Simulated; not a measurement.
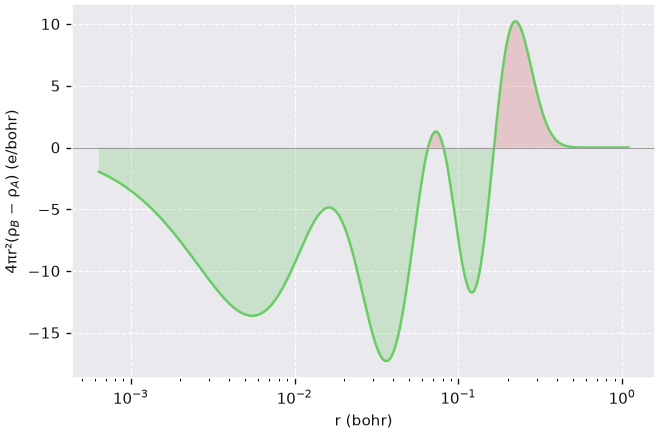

Two nuclei with the same 24 electrons, [Ar] 3d6, were computed: Au⁵⁵⁺; Po⁶⁰⁺. Theory: scalar-relativistic Kohn-Sham, LDA (Slater exchange, Perdew-Wang correlation), spin-unpolarised, spherical densities, finite nucleus (computed with the in-house radial solver).

The plot shows the radial density of run B less that of run A; on the logarithmic r axis, areas aren't charges.

Q: Assign A and B and describe the change of the density.

Answer: A is Po⁶⁰⁺; B is Au⁵⁵⁺. B holds 1.2 electrons more than A where the difference is positive (most at r = 0.22 bohr) and 1.2 electrons fewer where it is negative (most at r = 0.036 bohr), with no net change. The larger nuclear charge draws every shell in.

Two timed runs behind this took 0.08 s of wall time each, on one thread (processor not recorded).
